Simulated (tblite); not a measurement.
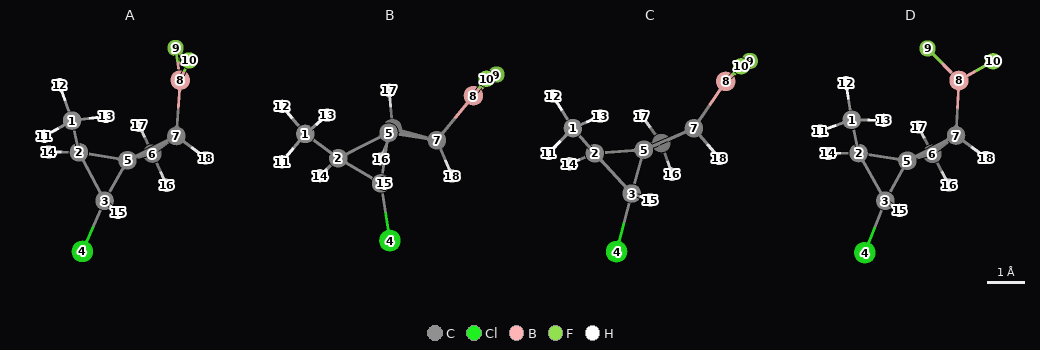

4 geometries from one relaxation of C$_{6}$H$_{8}$BClF$_{2}$, in shuffled order. Style: ball-and-stick. Shown at a tilt.

Level of theory: GFN2-xTB geometry optimisation, gas phase in tblite. 

### Put them in the order of the run, from the start to the converged end.

B, C, A, D. They are steps 0, 28, 64, 120, at +93.7 kcal/mol, +16.8 kcal/mol, +2.47 kcal/mol relative to the last. After 120 geometry steps the energy has fallen by 93.7 kcal/mol. The largest move after the best rigid fit is that of F9, 2.77 Å. Largest moves by element: F 2.77 Å, H 1.50 Å, Cl 1.36 Å, B 1.11 Å, C 0.93 Å. Among the contacts that change: B8–F9 1.448 → 1.320 Å, B8–F10 1.439 → 1.321 Å, C3–C5 1.574 → 1.476 Å, C5–C6 1.561 → 1.464 Å. Among the angles between lasting bonds that change: C2–C5–C6 100.5° → 139.1°, C3–C5–C7 102.6° → 134.7°, C3–C5–C6 121.5° → 138.2°. Groups turn about C7–B8 by about 90°. Cost: 0.93 s on 1 thread of Arm Neoverse V2, with other jobs on the host.
